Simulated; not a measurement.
**[Cu(CN)2]- (C2CuN2−): an energy map over two coordinates**

Aim: map the energy of [Cu(CN)2]- (C₂CuN₂), charge −1 over two coordinates, and find its wells, ridges and stiffness.

Computed with an electronic-structure code. Level: RHF/def2-SVPD.

## 1. The starting structure

5 atoms, charge -1, spin multiplicity 1.

Atoms are counted from 1 here; the program's logs count them from 0.

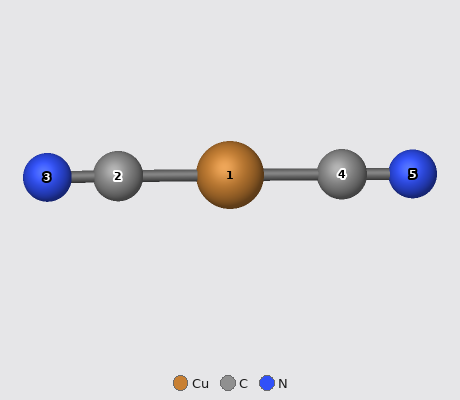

The starting geometry (copper orange, carbon grey, nitrogen blue); atoms are numbered from 1 in the order of the file.

As a file:

```xyz
5
C2CuN2
Cu    0.0041    0.0038   -0.0002
C     0.0045    0.0108    1.8693
N    -0.0045    0.0132    3.0501
C    -0.0001   -0.0082   -1.8692
N    -0.0039   -0.0196   -3.0500
```

This geometry comes from a loose relaxation at PBE in a small basis, which is not shown.

## 2. Relaxing the molecule

Contents of input.yaml:

```yaml
crystal:
  periodic: [false, false, false]
  atoms:
    - { symbol: Cu, position_ang: [0.004094, 0.003817, -0.000178] }
    - { symbol: C, position_ang: [0.004496, 0.010788, 1.869267] }
    - { symbol: "N", position_ang: [-0.004548, 0.013159, 3.050059] }
    - { symbol: C, position_ang: [-0.000146, -0.008184, -1.869187] }
    - { symbol: "N", position_ang: [-0.003887, -0.019599, -3.049962] }
total_charge: -1
basis:
  gaussian: { orbitals: def2-SVPD }
hamiltonian:
  xc: hf
output:
  forces: true
relax:
  f_tol: 0.003
  max_steps: 120
```

Run with:

```console
$ dft run input.yaml --threads 1 --pin off --max-ram 2560MiB --backend cpu --events-out ev --progress --plain --runs-dir out
```

The log of the run:

```text
Warning: RAYON_NUM_THREADS=1 ignored (pool sized by the plan → 1); use --threads N
The last accepted step is kept in <dir> (removed where the run ends without a failure and the disk answers)
Engine: dft, x86_64-unknown-linux-gnu
Functional definition: HF
  exchange = exact_x
  correlation = 0
1284 factors; integrals over basis functions are off by at most 2.4e-4 eV
mean field evaluation 1: about -49610.4332 eV, gradient 3.3e1 eV
mean field evaluation 2: about -49610.8284 eV, gradient 3.4e1 eV
mean field evaluation 4: about -49614.0599 eV, gradient 3.7e0 eV
mean field evaluation 8: about -49614.1303 eV, gradient 5.6e-1 eV
mean field -49614.13201647 eV, -1823.2857219389 hartree, gradient 6.3e-5 eV, S^2 0.000000; 0 other end points of the search recorded, 0 dependent functions left out
the calculation of the forces begins
reference -49614.13201647 eV, -1823.2857219389 hartree; 28, 28 occupied and 86, 86 virtual orbitals, 1284 factors
relax step   1: F+E_penalty+E_count = -49614.13201647 eV  Δ(F+E_penalty+E_count) = +0.000e0 eV  max|allowed force component| = 6.067e0 eV/Å  Δτ_max = 0.0000 Å  (43 SCF iters, accepted)
these checks for a lower state are left out or cut short: starts, cluster_reference, orbital_swaps, neighbouring_geometries, increment
1284 factors; integrals over basis functions are off by at most 2.4e-4 eV
mean field evaluation 16: about -49614.4004 eV, gradient 1.9e0 eV
mean field -49614.41026748 eV, -1823.2959474748 hartree, gradient 9.9e-6 eV, S^2 0.000000; 0 other end points of the search recorded, 0 dependent functions left out
the calculation of the forces begins
reference -49614.41026748 eV, -1823.2959474748 hartree; 28, 28 occupied and 86, 86 virtual orbitals, 1284 factors
relax step   2: F+E_penalty+E_count = -49614.41026748 eV  Δ(F+E_penalty+E_count) = -2.783e-1 eV  max|allowed force component| = 8.435e-1 eV/Å  Δτ_max = 0.0493 Å  (46 SCF iters, accepted)
these checks for a lower state are left out or cut short: starts, cluster_reference, orbital_swaps, neighbouring_geometries, increment
1284 factors; integrals over basis functions are off by at most 2.5e-4 eV
mean field -49614.47813161 eV, -1823.2984414357 hartree, gradient 9.4e-6 eV, S^2 0.000000; 0 other end points of the search recorded, 0 dependent functions left out
the calculation of the forces begins
reference -49614.47813161 eV, -1823.2984414357 hartree; 28, 28 occupied and 86, 86 virtual orbitals, 1284 factors
relax step   3: F+E_penalty+E_count = -49614.47813161 eV  Δ(F+E_penalty+E_count) = -6.786e-2 eV  max|allowed force component| = 1.253e-1 eV/Å  Δτ_max = 0.0642 Å  (46 SCF iters, accepted)
these checks for a lower state are left out or cut short: starts, cluster_reference, orbital_swaps, neighbouring_geometries, increment
1284 factors; integrals over basis functions are off by at most 2.5e-4 eV
mean field evaluation 32: about -49613.9953 eV, gradient 2.8e0 eV
mean field -49614.48172278 eV, -1823.2985734086 hartree, gradient 9.5e-6 eV, S^2 0.000000; 0 other end points of the search recorded, 0 dependent functions left out
the calculation of the forces begins
reference -49614.48172278 eV, -1823.2985734086 hartree; 28, 28 occupied and 86, 86 virtual orbitals, 1284 factors
relax step   4: F+E_penalty+E_count = -49614.48172278 eV  Δ(F+E_penalty+E_count) = -3.591e-3 eV  max|allowed force component| = 1.825e-2 eV/Å  Δτ_max = 0.0198 Å  (47 SCF iters, accepted)
these checks for a lower state are left out or cut short: starts, cluster_reference, orbital_swaps, neighbouring_geometries, increment
1284 factors; integrals over basis functions are off by at most 2.5e-4 eV
mean field -49614.48172626 eV, -1823.2985735364 hartree, gradient 9.5e-6 eV, S^2 0.000000; 0 other end points of the search recorded, 0 dependent functions left out
the calculation of the forces begins
reference -49614.48172626 eV, -1823.2985735364 hartree; 28, 28 occupied and 86, 86 virtual orbitals, 1284 factors
relax step   5: F+E_penalty+E_count = -49614.48172626 eV  Δ(F+E_penalty+E_count) = -3.478e-6 eV  max|allowed force component| = 1.982e-3 eV/Å  Δτ_max = 0.0004 Å  (47 SCF iters, accepted)
1284 factors; integrals over basis functions are off by at most 2.5e-4 eV
mean field evaluation 64: about -49614.4764 eV, gradient 6.9e-1 eV
mean field -49614.48172626 eV, -1823.2985735364 hartree, gradient 9.5e-6 eV, S^2 0.000000; 1 other end points of the search recorded, 0 dependent functions left out
the calculation of the forces begins
reference -49614.48172626 eV, -1823.2985735364 hartree; 28, 28 occupied and 86, 86 virtual orbitals, 1284 factors
Total energy: -49614.48172626 eV, -1823.2985735364 hartree
Atom 0 at     0.000935     0.000746    -0.000005 Å, force     0.000507     0.000263     0.000006 eV/Å
Atom 1 at     0.001428     0.010807     1.996191 Å, force    -0.001982    -0.000480    -0.000889 eV/Å
Atom 2 at    -0.000312     0.015941     3.142385 Å, force     0.001372     0.000417     0.000624 eV/Å
Atom 3 at    -0.000495    -0.010135    -1.996194 Å, force    -0.000024    -0.000857     0.000889 eV/Å
Atom 4 at    -0.001547    -0.017379    -3.142378 Å, force     0.000128     0.000656    -0.000630 eV/Å
Dipole moment:     0.001267     0.001010    -0.000006 e Å
```

Wall time 27 s (1 thread of AMD EPYC 7R43 (Zen 3), shared host); peak memory 0.27 GiB.

Relaxation path:

```tsv
step	energy from step 1 (eV)	largest force component (eV/Å)
1	0.0000	6.0671
2	-0.2783	0.8435
3	-0.3461	0.1253
4	-0.3497	0.0182
5	-0.3497	0.0020
```

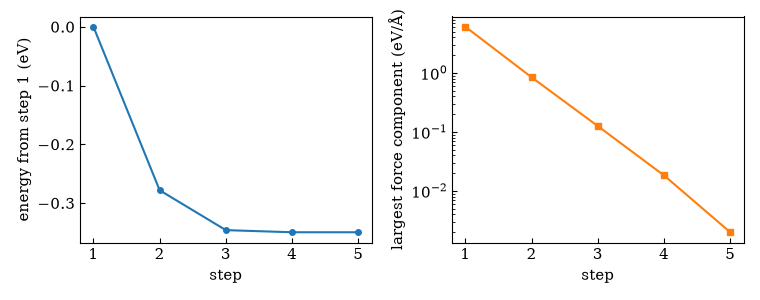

Energy and force, step by step.

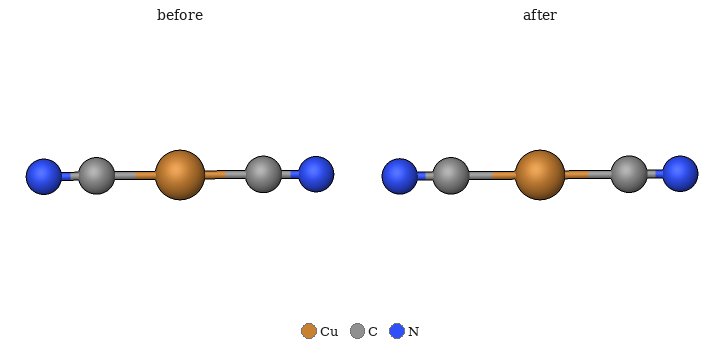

Before and after, at one scale.

Close pairs (by a distance rule), those that changed most:

```tsv
bond	before (Å)	after (Å)	change (Å)
Cu1–C4	1.869	1.996	+0.127
Cu1–C2	1.869	1.996	+0.127
C4–N5	1.181	1.146	-0.035
C2–N3	1.181	1.146	-0.035
```

## 3. The grid

First coordinate, angle C2–Cu1–C4 (carried through 180): 9 values from 140 to 220 °. Second coordinate, change of the bonds Cu1–C2, Cu1–C4, all alike: 9 values from −0.220 to 0.339 Å.

Nothing else is relaxed (all other coordinates rigid). Energies count from the relaxed molecule at the same level. Points are written as (first, second).

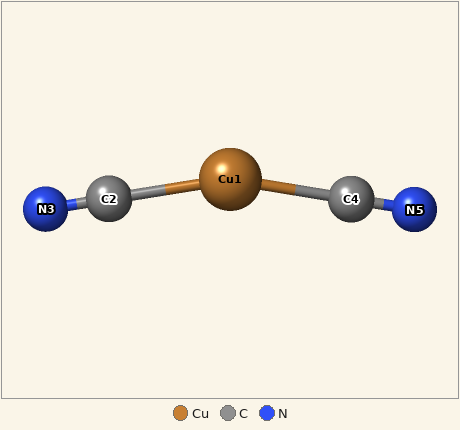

The geometry at (200°, 0.200 Å).

Of the runs on the grid, 3 are shown in the steps below; the others differ only in the two coordinates.

## 4. The run at (200°, 0.200 Å)

Contents of input.yaml:

```yaml
crystal:
  periodic: [false, false, false]
  atoms:
    - { symbol: Cu, position_ang: [0.000935, 0.000746, -5.0e-06] }
    - { symbol: C, position_ang: [-0.380575, 0.011647, 2.162798] }
    - { symbol: "N", position_ang: [-0.581678, 0.016691, 3.291215] }
    - { symbol: C, position_ang: [-0.382659, -0.011055, -2.162433] }
    - { symbol: "N", position_ang: [-0.583083, -0.01821, -3.290959] }
total_charge: -1
basis:
  gaussian: { orbitals: def2-SVPD }
hamiltonian:
  xc: hf
output:
  forces: true
```

Run with:

```console
$ dft run input.yaml --threads 1 --pin off --max-ram 2560MiB --backend cpu --events-out ev --progress --plain --runs-dir out
```

The log of the run:

```text
Warning: RAYON_NUM_THREADS=1 ignored (pool sized by the plan → 1); use --threads N
[... 4 set-up lines as earlier in the session ...]
1163 factors; integrals over basis functions are off by at most 5.4e-4 eV
mean field evaluation 1: about -49609.5713 eV, gradient 3.5e1 eV
mean field evaluation 2: about -49610.3915 eV, gradient 3.6e1 eV
mean field evaluation 4: about -49614.0516 eV, gradient 3.6e0 eV
mean field evaluation 8: about -49614.1374 eV, gradient 7.0e-1 eV
mean field -49614.13919334 eV, -1823.2859856840 hartree, gradient 1.5e-5 eV, S^2 0.000000; 0 other end points of the search recorded, 0 dependent functions left out
the calculation of the forces begins
reference -49614.13919334 eV, -1823.2859856840 hartree; 28, 28 occupied and 86, 86 virtual orbitals, 1163 factors
Total energy: -49614.13919334 eV, -1823.2859856840 hartree
Atom 0 at     0.000935     0.000746    -0.000005 Å, force    -0.733505    -0.000380     0.000421 eV/Å
Atom 1 at    -0.380575     0.011647     2.162798 Å, force     0.389404    -0.006086    -1.153980 eV/Å
Atom 2 at    -0.581678     0.016691     3.291215 Å, force    -0.023433     0.000501     0.045672 eV/Å
Atom 3 at    -0.382659    -0.011055    -2.162433 Å, force     0.391918     0.005797     1.153614 eV/Å
Atom 4 at    -0.583083    -0.018210    -3.290959 Å, force    -0.024383     0.000167    -0.045728 eV/Å
Dipole moment:     0.499656     0.001067    -0.000168 e Å
```

It took 3.8 s on 1 thread of AMD EPYC 7R43 (Zen 3), shared host; peak memory 0.22 GiB.

That is 33 kJ/mol from the zero.

## 5. Grid point (140°, 0.060 Å)

Contents of input.yaml:

```yaml
crystal:
  periodic: [false, false, false]
  atoms:
    - { symbol: Cu, position_ang: [0.000935, 0.000746, -5.0e-06] }
    - { symbol: C, position_ang: [0.704078, 0.010485, 1.932232] }
    - { symbol: "N", position_ang: [1.094132, 0.015274, 3.01002] }
    - { symbol: C, position_ang: [0.702216, -0.009841, -1.932912] }
    - { symbol: "N", position_ang: [1.092917, -0.016739, -3.010454] }
total_charge: -1
basis:
  gaussian: { orbitals: def2-SVPD }
hamiltonian:
  xc: hf
output:
  forces: true
```

Run with:

```console
$ dft run input.yaml --threads 1 --pin off --max-ram 2560MiB --backend cpu --events-out ev --progress --plain --runs-dir out
```

The log of the run:

```text
Warning: RAYON_NUM_THREADS=1 ignored (pool sized by the plan → 1); use --threads N
[... 4 set-up lines as earlier in the session ...]
1163 factors; integrals over basis functions are off by at most 4.6e-4 eV
mean field evaluation 1: about -49609.7067 eV, gradient 3.4e1 eV
mean field evaluation 2: about -49610.5634 eV, gradient 3.5e1 eV
mean field evaluation 4: about -49614.0570 eV, gradient 3.4e0 eV
mean field evaluation 8: about -49614.1355 eV, gradient 5.4e-1 eV
mean field -49614.13652250 eV, -1823.2858875321 hartree, gradient 1.5e-5 eV, S^2 0.000000; 0 other end points of the search recorded, 0 dependent functions left out
the calculation of the forces begins
reference -49614.13652250 eV, -1823.2858875321 hartree; 28, 28 occupied and 86, 86 virtual orbitals, 1163 factors
Total energy: -49614.13652250 eV, -1823.2858875321 hartree
Atom 0 at     0.000935     0.000746    -0.000005 Å, force     1.079095    -0.000027    -0.000698 eV/Å
Atom 1 at     0.704078     0.010485     1.932232 Å, force    -0.647535    -0.000745    -0.116190 eV/Å
Atom 2 at     1.094132     0.015274     3.010020 Å, force     0.107657     0.000492     0.056615 eV/Å
Atom 3 at     0.702216    -0.009841    -1.932912 Å, force    -0.645751     0.000225     0.116945 eV/Å
Atom 4 at     1.092917    -0.016739    -3.010454 Å, force     0.106534     0.000054    -0.056671 eV/Å
Dipole moment:    -0.920738     0.001035     0.000286 e Å
```

Run time: 3.5 s. Hardware: 1 thread of AMD EPYC 7R43 (Zen 3), shared host; peak memory 0.23 GiB.

On the map this point reads 33 kJ/mol.

## 6. Grid point (180°, −0.010 Å)

Contents of input.yaml:

```yaml
crystal:
  periodic: [false, false, false]
  atoms:
    - { symbol: Cu, position_ang: [0.000935, 0.000746, -5.0e-06] }
    - { symbol: C, position_ang: [0.000806, 0.010757, 1.986191] }
    - { symbol: "N", position_ang: [-0.001292, 0.015891, 3.132385] }
    - { symbol: C, position_ang: [-0.001108, -0.01008, -1.986194] }
    - { symbol: "N", position_ang: [-0.002517, -0.017325, -3.132377] }
total_charge: -1
basis:
  gaussian: { orbitals: def2-SVPD }
hamiltonian:
  xc: hf
output:
  forces: true
```

Run with:

```console
$ dft run input.yaml --threads 1 --pin off --max-ram 2560MiB --backend cpu --events-out ev --progress --plain --runs-dir out
```

The log of the run:

```text
Warning: RAYON_NUM_THREADS=1 ignored (pool sized by the plan → 1); use --threads N
[... 4 set-up lines as earlier in the session ...]
1163 factors; integrals over basis functions are off by at most 5.6e-4 eV
mean field evaluation 1: about -49610.1976 eV, gradient 3.3e1 eV
mean field evaluation 2: about -49611.0729 eV, gradient 3.4e1 eV
mean field evaluation 4: about -49614.4086 eV, gradient 3.3e0 eV
mean field evaluation 8: about -49614.4800 eV, gradient 3.1e-1 eV
mean field evaluation 16: about -49614.4807 eV, gradient 1.2e-5 eV
mean field -49614.48066088 eV, -1823.2985343846 hartree, gradient 1.2e-5 eV, S^2 0.000000; 0 other end points of the search recorded, 0 dependent functions left out
the calculation of the forces begins
reference -49614.48066088 eV, -1823.2985343846 hartree; 28, 28 occupied and 86, 86 virtual orbitals, 1163 factors
Total energy: -49614.48066088 eV, -1823.2985343846 hartree
Atom 0 at     0.000935     0.000746    -0.000005 Å, force    -0.000348     0.000309     0.000014 eV/Å
Atom 1 at     0.000806     0.010757     1.986191 Å, force    -0.001441     0.000015     0.097662 eV/Å
Atom 2 at    -0.001292     0.015891     3.132385 Å, force     0.001299     0.000423     0.001598 eV/Å
Atom 3 at    -0.001108    -0.010080    -1.986194 Å, force     0.000449    -0.001401    -0.097581 eV/Å
Atom 4 at    -0.002517    -0.017325    -3.132377 Å, force     0.000040     0.000654    -0.001693 eV/Å
Dipole moment:     0.002051     0.001006    -0.000007 e Å
```

Run time: 3.3 s. Hardware: 1 thread of AMD EPYC 7R43 (Zen 3), shared host; peak memory 0.23 GiB.

That is 0.10 kJ/mol from the zero.

## 7. The map

81 points were computed. Energies in kJ/mol, from the relaxed molecule at the same level:

```tsv
change of the bonds Cu1–C2, Cu1–C4, all alike (Å) ↓, angle C2–Cu1–C4 (carried through 180) (°) →	140	150	160	170	180	190	200	210	220
0.339	84	75	69	66	65	66	69	75	84
0.269	67	57	50	46	45	46	50	57	67
0.200	52	41	33	29	27	29	33	41	52
0.130	40	28	19	14	13	14	19	28	40
0.060	33	20	10	5	3	5	10	20	33
−0.010	34	19	9	2	0	2	9	19	34
−0.080	45	29	16	9	7	9	17	29	45
−0.150	70	52	38	30	27	30	38	52	70
−0.220	114	94	78	69	66	69	78	94	115
```

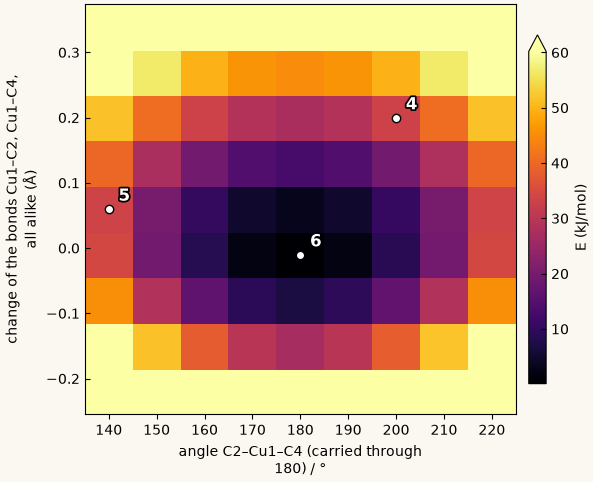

The map; numbers mark the steps of this session that print a point's run. The picture shows one coloured cell a grid point, one colour for all values above the top of the scale.

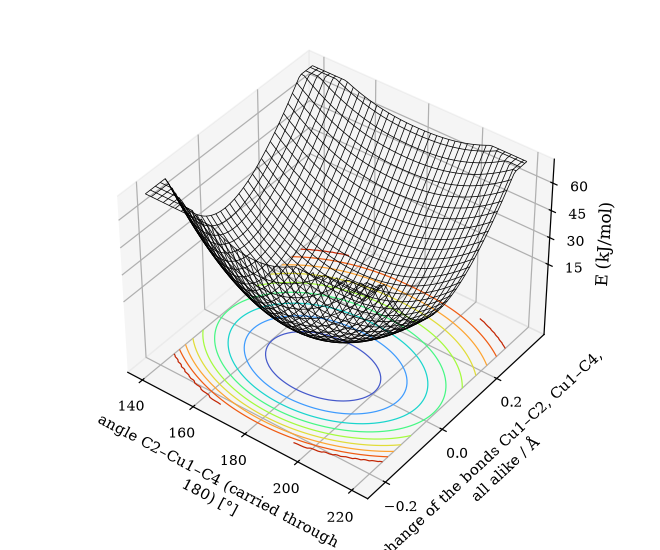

The same map in relief. Drawn: a relief with its contours projected below, the highest walls cut off. Between grid points the surface is interpolated.

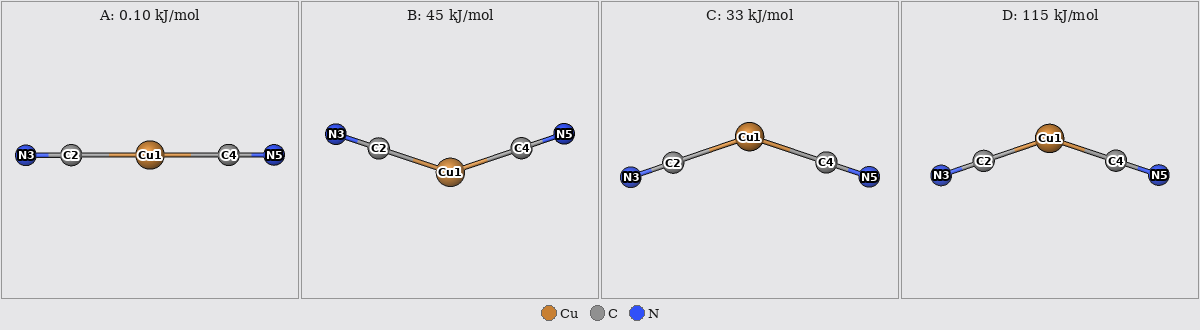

Structures on the grid, at one scale: A at (180°, −0.010 Å); B at (140°, −0.080 Å); C at (220°, 0.060 Å); D at (220°, −0.220 Å).

On the same grid, largest force on an atom (eV/Å):

| change of the bonds Cu1–C2, Cu1–C4, all alike (Å) ↓, angle C2–Cu1–C4 (carried through 180) (°) → | 140 | 150 | 160 | 170 | 180 | 190 | 200 | 210 | 220 |
| --- | --- | --- | --- | --- | --- | --- | --- | --- | --- |
| 0.339 | 1.52 | 1.55 | 1.56 | 1.57 | 1.57 | 1.57 | 1.56 | 1.55 | 1.52 |
| 0.269 | 1.44 | 1.41 | 1.42 | 1.43 | 1.43 | 1.43 | 1.42 | 1.41 | 1.44 |
| 0.200 | 1.38 | 1.21 | 1.22 | 1.23 | 1.23 | 1.23 | 1.22 | 1.20 | 1.38 |
| 0.130 | 1.27 | 1.01 | 0.93 | 0.93 | 0.93 | 0.93 | 0.92 | 1.01 | 1.27 |
| 0.060 | 1.08 | 0.88 | 0.62 | 0.51 | 0.50 | 0.51 | 0.62 | 0.89 | 1.08 |
| −0.010 | 0.79 | 0.68 | 0.50 | 0.25 | 0.10 | 0.26 | 0.50 | 0.68 | 0.79 |
| −0.080 | 1.40 | 1.22 | 1.07 | 0.97 | 0.93 | 0.97 | 1.07 | 1.22 | 1.40 |
| −0.150 | 2.50 | 2.33 | 2.19 | 2.10 | 2.07 | 2.10 | 2.19 | 2.33 | 2.51 |
| −0.220 | 4.05 | 3.88 | 3.75 | 3.66 | 3.63 | 3.66 | 3.75 | 3.88 | 4.05 |

## 8. Results

```
                       quantity                                                                           value
                   lowest point                                                   (180°, −0.010 Å), 0.10 kJ/mol
         highest computed point                                   (220°, −0.220 Å), 114 kJ/mol above the lowest
largest force on an atom (eV/Å)  0.10 at (180°, −0.010 Å) to 4.05 at (220°, −0.220 Å); 0.10 at the lowest point
        time for the whole task                                                5.5 min on 1 thread, shared host
```

**Reading.** The lowest computed point is at (180°, −0.010 Å), 0.10 kJ/mol from the relaxed molecule at the same level. The grid is coarse, so the lowest point of the scanned range may lie between grid points; coordinates that were held can hide deeper minima. No other kind of well shows on this grid. The highest computed point, (220°, −0.220 Å), lies 114 kJ/mol above the lowest. Round the minimum the two coordinates are nearly uncoupled.
